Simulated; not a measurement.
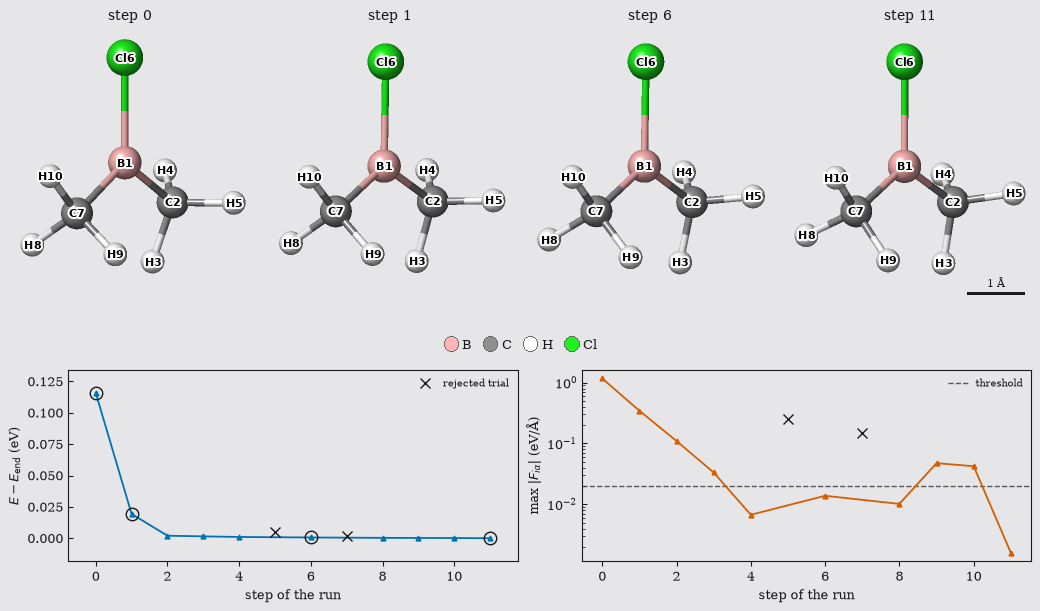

Frames of a relaxation of C2H6BCl, marked on the history of the run. A ball-and-stick model, seen from a free direction.

The run prepares the start of a later molecular dynamics calculation, from a guessed geometry.

The calculation used an electronic-structure code, RKS B3LYP/6-31G. (no spin polarisation; force threshold 0.02 eV/Å; at most 40 steps)

**Describe the path.**

The atom that moves furthest after the best rigid fit is H8 (0.20 Å). Largest moves by element: H 0.20 Å, Cl 0.09 Å, B 0.06 Å, C 0.04 Å. Near-neighbour distances that change, for instance: B1–C2 1.600 → 1.563 Å, C7–H10 1.110 → 1.093 Å, C2–H3 1.110 → 1.096 Å, B1–Cl6 1.860 → 1.846 Å. Among the angles between lasting bonds that change: C2–B1–C7 120.0° → 125.4°, B1–C7–H10 109.5° → 114.5°, H8–C7–H9 109.4° → 105.7°. After 9 accepted moves (11 points after the start) the energy has fallen by 0.116 eV. Largest force component: 1.2 eV/Å at the start, 0.0016 eV/Å at the end. The line search rejected the trial steps at points 5, 7 of the run, counted from 0. The forces were under the threshold at step 4 (counted from 0), but the run went on from there. From step 0 to 1: H3 moves most (0.09 Å), energy −0.096 eV. From step 1 to 6: H9 moves most (0.09 Å), energy −0.019 eV. From step 6 to 11: H atoms move most (0.09 Å), energy −0.001 eV.

Limits of the set-up: the basis has no polarisation functions, which atoms past neon need.

Cost: the B3LYP/6-31G relaxation behind this (10 atoms in its input) took 31 s (wall time) on one thread of Arm Neoverse V1, with a peak memory of 0.13 GiB. The command was `dft run input.yaml --threads 1 --pin off --max-ram 2048MiB --backend cpu --events-out ev --progress --plain --runs-dir out`. The host was shared, and the program was a development build.
